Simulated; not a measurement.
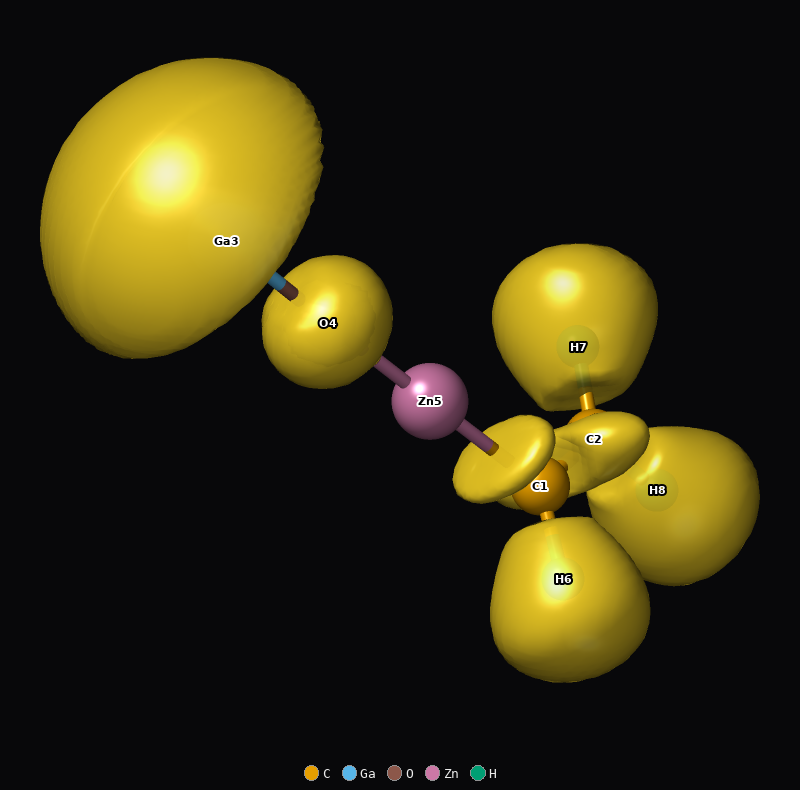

C2H3GaOZn. Isosurface of the electron localisation function at 0.8 (yellow), seen at an oblique angle. Core shells and regions of very low density are left out.

Geometry: r2SCAN-D4/def2-SVP.

Theory: isolated molecule in a Gaussian basis; Kohn-Sham density functional theory, functional PBE0.

```xyz
8

C     0.0723    0.2332   -0.0458
C    -1.2706    0.2674   -0.0698
Ga    3.2080    2.5259   -3.8488
O     2.2068    1.7708   -2.5952
Zn    1.1863    1.0303   -1.3676
H     0.5344   -0.2953    0.8025
H    -1.8400    0.7650   -0.8652
H    -1.8794   -0.2057    0.7136
```

### Describe the localisation domains.

At this value the surface marks out one region between bonded C–C atoms (shared pairs), three regions around hydrogen nuclei, one lobe of the valence shell of C pointing towards Zn (polar bonds), one lobe on Ga, pointing away from the bonds (lone pairs) and one region wrapped around O (its valence shell).

Values along some short contacts:
C–C (1.34 Å): the ELF peaks at about 0.90 between the atoms; a multiple bond. Zn–O (1.76 Å): the ELF peaks at about 0.80 in the valence shell of O, 0.5 Å from its nucleus, and is about 0.20 at the midpoint.

Time and hardware: the run behind this (8 atoms in its input) took 26 s of wall time on 2 threads of Intel Xeon at 2.5 GHz (Skylake/Cascade Lake). Launch command: `dft run input.yaml --threads 2 --pin off --max-ram 4350MiB --events-out events.jsonl --progress --plain --runs-dir runs`. The host was shared, and the program was a development build.
